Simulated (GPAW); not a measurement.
## SiH₃O₂: calculation of the molecule and its ions (part 2 of 2)

The same run, continued: SiH₃O₂, multiplicity 2, SMILES O[SiH]O; optPBE-vdW/plane waves, UKS, scalar-relativistic datasets (GPAW 26.7.0). The geometry comes from this level: PBE0-D4/def2-TZVP.

Geometry of the input (Å):
```
O  -1.1862  -0.4434  -0.2025
Si 0.3589  0.0833  -0.4571
O  1.0710  0.2550  1.0109
H  -1.6253  -0.8790  -0.9347
H  0.3938  1.4593  -1.0438
H  0.9877  -0.4752  1.6272
```

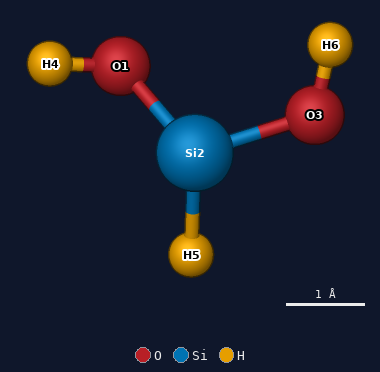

**Figure 1.** The structure as given in the input (ball-and-stick view, seen at a tilt; atoms are numbered from 1 in the order of the input).

Log, continued:
```
|iter:  75| 00:07:25 |  -42.376744c| -8.39c| -3.84 |  +1.0000|
|iter:  76| 00:07:30 |  -42.376744c| -8.46c| -3.88 |  +1.0000|
|iter:  77| 00:07:36 |  -42.376744c| -8.53c| -3.92 |  +1.0000|
|iter:  78| 00:07:41 |  -42.376744c| -8.61c| -3.96 |  +1.0000|
|iter:  79| 00:07:47 |  -42.376744c| -8.68c| -4.00 |  +1.0000|
|iter:  80| 00:07:52 |  -42.376744c| -8.75c| -4.04c|  +1.0000|

Converged in 80 steps
SCF loop duration: 466.364 s (5.830 s/step)
Energy contributions relative to reference atoms: (reference = -12005.519339)

Energy contributions:
  Kinetic:          20.269021
  Coulomb:         -17.835126
  Zero:             -0.226975
  External:          0.000000
  Xc:              -44.583664
  Entropy:           0.000000
  Spinorbit:         0.000000
  ----------------------------
  Free energy:     -42.376744
  Extrapolated:    -42.376744

dipole moment: (-0.136056, -0.303854, -0.108470)  # |e|*Ang

Total magnetic moment: (0.000000, 0.000000, 0.999999)

Local magnetic moments
|        x |        y |         z |
|----------|----------|-----------|
| 0.000000 | 0.000000 |  0.056677 |  # O    0
| 0.000000 | 0.000000 |  0.249485 |  # Si   1
| 0.000000 | 0.000000 |  0.051156 |  # O    2
| 0.000000 | 0.000000 | -0.000218 |  # H    3
| 0.000000 | 0.000000 |  0.036739 |  # H    4
| 0.000000 | 0.000000 | -0.000366 |  # H    5

Fermi levels: -2.056, -3.790
Eigenvalues  # (at kpt = [0.000, 0.000, 0.000])
| band index |      eig [eV] | occ [0-1] |      eig [eV] | occ [0-1] |
|------------|---------------|-----------|---------------|-----------|
|          0 |       -25.904 |     1.000 |       -25.778 |     1.000 |
|        ... |               |           |               |           |
|          2 |       -14.436 |     1.000 |       -14.300 |     1.000 |
|          3 |       -13.029 |     1.000 |       -12.974 |     1.000 |
|          4 |       -10.521 |     1.000 |       -10.166 |     1.000 |
|          5 |        -9.670 |     1.000 |        -9.435 |     1.000 |
|          6 |        -8.969 |     1.000 |        -8.756 |     1.000 |
|          7 |        -8.391 |     1.000 |        -8.236 |     1.000 |
|          8 |        -8.068 |     1.000 |        -7.911 |     1.000 |
|          9 |        -4.596 |     1.000 |        -2.984 |     0.000 |
|         10 |        -1.128 |     0.000 |        -1.016 |     0.000 |
|         11 |        -0.987 |     0.000 |        -0.867 |     0.000 |
|         12 |        -0.274 |     0.000 |        -0.201 |     0.000 |
|         13 |         0.163 |     0.000 |         0.234 |     0.000 |
|         14 |         0.190 |     0.000 |         0.263 |     0.000 |

Gap: 1.855 eV
Transition (v -> c):
  (s=1, k=0, n=9, [0.00, 0.00, 0.00]) -> (s=0, k=0, n=10, [0.00, 0.00, 0.00])
No difference between direct/indirect transitions
vacuum-level: 0.128  # V
neutral       -42.37674 eV
  __  _  _
 | _ |_)|_||  |
 |__||  | ||/\| - 26.7.0

units:  Angstrom and eV
cores:  1
OpenMP: False

Versions:
  Python: 3.12.14
  ASE:    3.29.0
  Numpy:  2.5.5
  Scipy:  1.18.1
  Libxc:  7.0.0

        _gpaw.cpython-312-aarch64-linux-gnu.so

Input parameters:
  mode=PW(ecut=400.0),
  charge=1,
  maxiter=100,
  mixer=Pulay(name='pulay', nmaxold=1, beta=0.1, weight=100.0, sigma=0.015, g_ss=None),
  occupations=Occupations(name='fermi-dirac', width=0.0, fixmagmom=False),
  symmetry=Symmetry(point_group=False, time_reversal=False),
  xc=XC(name='optPBE-vdW', backend='libvdwxc')

Diagonalizing LCAO Hamiltonian
Converting LCAO to pw mode
          .-----------------------------------.
         /|                                   |
        / |                                   |
       /  |                                   |
      /   |                                   |
     /    |                                   |
    /     |                                   |
   /      |                                   |
  /       |                                   |
 *        |                                   |
 |        |                                   |
 |        |                                   |
 |        |               H                   |
 |        |                O                  |
 |        |               H                   |
 |        |          O   Si                   |
 |        |        H                          |
 |        |                                   |
 |        .-----------------------------------.
 |       /                                   /
 |      /                                   /
 |     /                                   /
 |    /                                   /
 |   /                                   /
 |  /                                   /
 | /                                   /
 |/                                   /
 *-----------------------------------*

Atoms  # Å, Bohr magnetons
|   | symbol |        x |        y |        z |    initial magnetic moments |
|---|--------|----------|----------|----------|-----------------------------|
| 0 |      O | 6.439100 | 6.435600 | 6.841300 | ( 0.0000,  0.0000,  0.0000) |
| 1 |     Si | 7.984200 | 6.962300 | 6.586700 | ( 0.0000,  0.0000,  0.0000) |
| 2 |      O | 8.696300 | 7.134000 | 8.054700 | ( 0.0000,  0.0000,  0.0000) |
| 3 |      H | 6.000000 | 6.000000 | 6.109100 | ( 0.0000,  0.0000,  0.0000) |
| 4 |      H | 8.019100 | 8.338300 | 6.000000 | ( 0.0000,  0.0000,  0.0000) |
| 5 |      H | 8.613000 | 6.403800 | 8.671000 | ( 0.0000,  0.0000,  0.0000) |

Unit cell  # Å
| periodic |         x |         y |         z |   lengths |    angles |
|----------|-----------|-----------|-----------|-----------|-----------|
|       no | 14.696300 |  0.000000 |  0.000000 | 14.696300 | 90.000000 |
|       no |  0.000000 | 14.338300 |  0.000000 | 14.338300 | 90.000000 |
|       no |  0.000000 |  0.000000 | 14.671000 | 14.671000 | 90.000000 |

Number of symmetries: 1
Symmetry operations  # r_c * U_cc + t_c -> r_c
|   | kind |            matrix            |
|---|------|------------------------------|
| 0 |  E   |  1, 0, 0,  0, 1, 0,  0, 0, 1 |

BZ-sampling:
  Number of BZ points: 1
  Number of IBZ points: 1

  Monkhorst-Pack size: [1, 1, 1]
  Monkhorst-Pack shift: [0, 0, 0]

K-points  # in reciprocal-cell coordinates
|   |                                coordinates |     weight |
|---|--------------------------------------------|------------|
| 0 | (  0.00000000,   0.00000000,   0.00000000) | 1.00000000 |

Plane wave coefficients: 28098
Cutoff: 400.0 eV

Spin-components: 1 (collinear spins)
Bands:           15
Projectors:      24
Spin-degeneracy: 2
Datatype:        float64

  Storage: CPU
  Wave functions: 6_743_520 bytes (6_743_520 per core)
  Projectors: 12_587_904 bytes (12_587_904 per core)

Parallelization:
  kpt:    1
  domain: 1
  band:   1

Density:
  Valence electrons: 19.0
  Components: 1
  Grid points: [70 70 70]
  Charge: 1.0  # |e|

Potential:
  Grid points: [70 70 70]

species:
  O:
    name:    Oxygen
    Z:       8.0
    valence: 6
    core:    2
    charge:  0.0  # [|e|]
    file:    O.PBE.gz
    compensation charges:
      type: gauss
      rc: 0.21  # [Å]
      lmax: 2
    cutoffs:
      filter: 1.17  # [Å]
      core: 0.83  # [Å]
    projectors
    | kind |    occ | energy [eV] | rcut [Å] |
    |------|--------|-------------|----------|
    |   2s |  2.000 |     -23.961 |    0.688 |
    |   2p |  4.000 |      -9.029 |    0.598 |
    |    s |        |       3.251 |    0.688 |
    |    p |        |      18.182 |    0.598 |
    |    d |        |       0.000 |    0.619 |

    Using partial waves for O as LCAO basis

  Si:
    name:    Silicon
    Z:       14.0
    valence: 4
    core:    10
    charge:  0.0  # [|e|]
    file:    Si.PBE.gz
    compensation charges:
      type: gauss
      rc: 0.33  # [Å]
      lmax: 2
    cutoffs:
      filter: 1.86  # [Å]
      core: 2.06  # [Å]
    projectors
    | kind |    occ | energy [eV] | rcut [Å] |
    |------|--------|-------------|----------|
    |   3s |  2.000 |     -10.812 |    1.058 |
    |   3p |  2.000 |      -4.081 |    1.058 |
    |    s |        |      16.399 |    1.058 |
    |    p |        |      23.130 |    1.058 |
    |    d |        |       0.000 |    1.058 |

    Using partial waves for Si as LCAO basis

  H:
    name:    Hydrogen
    Z:       1.0
    valence: 1
    core:    0
    charge:  0.0  # [|e|]
    file:    H.PBE.gz
    compensation charges:
      type: gauss
      rc: 0.15  # [Å]
      lmax: 2
    cutoffs:
      filter: 0.85  # [Å]
      core: 0.53  # [Å]
    projectors
    | kind |    occ | energy [eV] | rcut [Å] |
    |------|--------|-------------|----------|
    |   1s |  1.000 |      -6.494 |    0.476 |
    |    s |        |      20.717 |    0.476 |
    |    p |        |       0.000 |    0.476 |

    Using partial waves for H as LCAO basis

Reference energy: -12005.519339  # eV

eigensolver:
  PPCG
  Converge bands: occupied
  niter=2

density mixing:
  Pulay-Mixer
  Linear mixing parameters: 0.1
  Old densities: 1
  Fourier metric: weight=100.0, sigma=0.015

occupation numbers:
  # Zero width

poisson solver:
  ecut: 3200.0  # eV
  # using Gaussian-shaped compensation charge: e^(-alpha r^2)
  alpha: 0.06272672653274766   # bohr^-2
xc functional:
  name: vdW-optPBE with libvdwxc
  Mode: serial
  Semilocal: GGA_X_OPTPBE_VDW+LDA_C_PW with 2 nearest neighbor stencil
  Corresponding non-local functional: vdW-DF
  Local blocksize: 140 x 140 x 140
  PAW datasets: PBE

Initialization done in: 3.812 s

convergence criteria:
- Maximum [total energy] change in last 3 cyles: 0.0005 eV / valence electron
- Maximum integral of absolute [dens]ity change: 0.0001 electrons / valence electron
- Maximum integral of absolute [eigenst]ate change: 4e-08 eV^2 / valence electron
maximum number of iterations: 100

SCF iterations
|iter     |     time |      energy | eigst |  dens |
|---------|----------|-------------|-------|-------|
|iter:   1| 00:07:56 |  -42.565555 | +0.36 |       |
|iter:   2| 00:08:00 |  -38.917865 | -1.20 | -0.54 |
|iter:   3| 00:08:04 |  -36.861989 | -1.71 | -0.64 |
|iter:   4| 00:08:08 |  -35.754062 | -1.92 | -0.73 |
|iter:   5| 00:08:11 |  -35.159863 | -2.17 | -0.83 |
|iter:   6| 00:08:15 |  -34.834496 | -2.46 | -0.92 |
|iter:   7| 00:08:19 |  -34.647580 | -2.71 | -0.99 |
|iter:   8| 00:08:23 |  -34.533009 | -2.96 | -1.06 |
|iter:   9| 00:08:26 |  -34.458065 | -3.19 | -1.12 |
|iter:  10| 00:08:30 |  -34.406377 | -3.41 | -1.18 |
|iter:  11| 00:08:34 |  -34.369383 | -3.62 | -1.24 |
|iter:  12| 00:08:38 |  -34.342263 | -3.80 | -1.29 |
|iter:  13| 00:08:41 |  -34.322103 | -3.98 | -1.34 |
|iter:  14| 00:08:45 |  -34.306998 | -4.13 | -1.40 |
|iter:  15| 00:08:49 |  -34.295633 | -4.27 | -1.45 |
|iter:  16| 00:08:52 |  -34.287046 | -4.40 | -1.50 |
|iter:  17| 00:08:56 |  -34.280552 | -4.53 | -1.55 |
|iter:  18| 00:09:00 |  -34.275640 | -4.66 | -1.60 |
|iter:  19| 00:09:04 |  -34.271926c| -4.78 | -1.65 |
|iter:  20| 00:09:07 |  -34.269120c| -4.90 | -1.71 |
|iter:  21| 00:09:11 |  -34.267002c| -5.02 | -1.76 |
|iter:  22| 00:09:15 |  -34.265405c| -5.14 | -1.81 |
|iter:  23| 00:09:19 |  -34.264203c| -5.26 | -1.86 |
|iter:  24| 00:09:22 |  -34.263301c| -5.37 | -1.91 |
|iter:  25| 00:09:26 |  -34.262625c| -5.49 | -1.96 |
|iter:  26| 00:09:30 |  -34.262122c| -5.60 | -2.01 |
|iter:  27| 00:09:34 |  -34.261747c| -5.71 | -2.06 |
|iter:  28| 00:09:37 |  -34.261468c| -5.83 | -2.10 |
|iter:  29| 00:09:41 |  -34.261261c| -5.94 | -2.15 |
|iter:  30| 00:09:45 |  -34.261108c| -6.05 | -2.20 |
|iter:  31| 00:09:49 |  -34.260996c| -6.16 | -2.25 |
|iter:  32| 00:09:53 |  -34.260914c| -6.27 | -2.30 |
|iter:  33| 00:09:57 |  -34.260854c| -6.38 | -2.35 |
|iter:  34| 00:10:01 |  -34.260812c| -6.49 | -2.40 |
|iter:  35| 00:10:05 |  -34.260781c| -6.60 | -2.45 |
|iter:  36| 00:10:09 |  -34.260760c| -6.71 | -2.50 |
|iter:  37| 00:10:13 |  -34.260745c| -6.82 | -2.54 |
|iter:  38| 00:10:16 |  -34.260736c| -6.92 | -2.59 |
|iter:  39| 00:10:20 |  -34.260730c| -7.03 | -2.64 |
|iter:  40| 00:10:24 |  -34.260726c| -7.13 | -2.69 |
|iter:  41| 00:10:28 |  -34.260724c| -7.24 | -2.74 |
|iter:  42| 00:10:32 |  -34.260723c| -7.34 | -2.78 |
|iter:  43| 00:10:36 |  -34.260723c| -7.45c| -2.83 |
|iter:  44| 00:10:40 |  -34.260723c| -7.55c| -2.88 |

timing:  # [seconds]
  Total: 643.044  # ━━━━━━━━━━━━━━━━━━━━━━━━━━━━━━━━━━━━━━━━━━━━━━━━━━━━━━━━━
  Init:    5.521  # ╸
  SCF:   466.364  # ━━━━━━━━━━━━━━━━━━━━━━━━━━━━━━━━━━━━━━━━━╸

Max RSS: 2040.574  # MiB
|iter:  45| 00:10:44 |  -34.260724c| -7.65c| -2.93 |
|iter:  46| 00:10:48 |  -34.260725c| -7.75c| -2.97 |
|iter:  47| 00:10:51 |  -34.260726c| -7.85c| -3.02 |
|iter:  48| 00:10:55 |  -34.260726c| -7.95c| -3.07 |
|iter:  49| 00:10:59 |  -34.260727c| -8.05c| -3.12 |
|iter:  50| 00:11:03 |  -34.260728c| -8.15c| -3.16 |
|iter:  51| 00:11:07 |  -34.260729c| -8.25c| -3.21 |
|iter:  52| 00:11:11 |  -34.260730c| -8.35c| -3.26 |
|iter:  53| 00:11:14 |  -34.260730c| -8.45c| -3.30 |
|iter:  54| 00:11:18 |  -34.260731c| -8.55c| -3.35 |
|iter:  55| 00:11:22 |  -34.260732c| -8.64c| -3.40 |
|iter:  56| 00:11:26 |  -34.260732c| -8.74c| -3.44 |
|iter:  57| 00:11:29 |  -34.260732c| -7.51c| -3.49 |
|iter:  58| 00:11:32 |  -34.260733c| -7.51c| -3.53 |
|iter:  59| 00:11:36 |  -34.260733c| -7.68c| -3.58 |
|iter:  60| 00:11:39 |  -34.260733c| -7.76c| -3.63 |
|iter:  61| 00:11:43 |  -34.260733c| -7.86c| -3.67 |
|iter:  62| 00:11:46 |  -34.260734c| -7.92c| -3.72 |
|iter:  63| 00:11:49 |  -34.260734c| -8.02c| -3.77 |
|iter:  64| 00:11:53 |  -34.260734c| -8.09c| -3.81 |
|iter:  65| 00:11:56 |  -34.260734c| -8.18c| -3.86 |
|iter:  66| 00:12:00 |  -34.260734c| -8.26c| -3.90 |
|iter:  67| 00:12:03 |  -34.260734c| -8.35c| -3.95 |
|iter:  68| 00:12:07 |  -34.260734c| -8.43c| -3.99 |
|iter:  69| 00:12:10 |  -34.260734c| -8.53c| -4.04c|

Converged in 69 steps
SCF loop duration: 254.130 s (3.683 s/step)
Energy contributions relative to reference atoms: (reference = -12005.519339)

Energy contributions:
  Kinetic:           6.705825
  Coulomb:          -5.267312
  Zero:             -0.205634
  External:          0.000000
  Xc:              -35.493613
  Entropy:           0.000000
  Spinorbit:         0.000000
  ----------------------------
  Free energy:     -34.260734
  Extrapolated:    -34.260734

dipole moment: (7.841911, 6.525266, 6.456875)  # |e|*Ang

Fermi level: -12.966
Eigenvalues  # (at kpt = [0.000, 0.000, 0.000])
| band index |      eig [eV] | occ [0-2] |
|------------|---------------|-----------|
|          0 |       -32.612 |     2.000 |
|          1 |       -32.079 |     2.000 |
|          2 |       -21.162 |     2.000 |
|          3 |       -19.613 |     2.000 |
|          4 |       -17.356 |     2.000 |
|          5 |       -16.362 |     2.000 |
|          6 |       -15.637 |     2.000 |
|          7 |       -14.920 |     2.000 |
|          8 |       -14.690 |     2.000 |
|          9 |       -11.242 |     0.000 |
|         10 |        -6.584 |     0.000 |
|         11 |        -6.314 |     0.000 |
|         12 |        -4.813 |     0.000 |
|         13 |        -4.552 |     0.000 |
|         14 |        -4.222 |     0.000 |

Gap: 3.449 eV
Transition (v -> c):
  (s=0, k=0, n=8, [0.00, 0.00, 0.00]) -> (s=0, k=0, n=9, [0.00, 0.00, 0.00])
No difference between direct/indirect transitions
vacuum-level: -1.431  # V
oxidised      -34.26073 eV
Vertical IP: 8.116 eV
```

Key numbers:

| quantity | value |
| --- | --- |
| outcome | converged |
| ionisation energy | 8.12 eV |
| wall time | 12 min |
| peak memory | 2 GiB |

Remarks:

Settings noted for this run: vacuum set to 6.0 (from 4.5); mixer set to pulay; beta set to 0.1; nmaxold set to 1; weight set to 100.0.

Hardware: one thread of Arm Neoverse V2. The host was shared with other jobs.
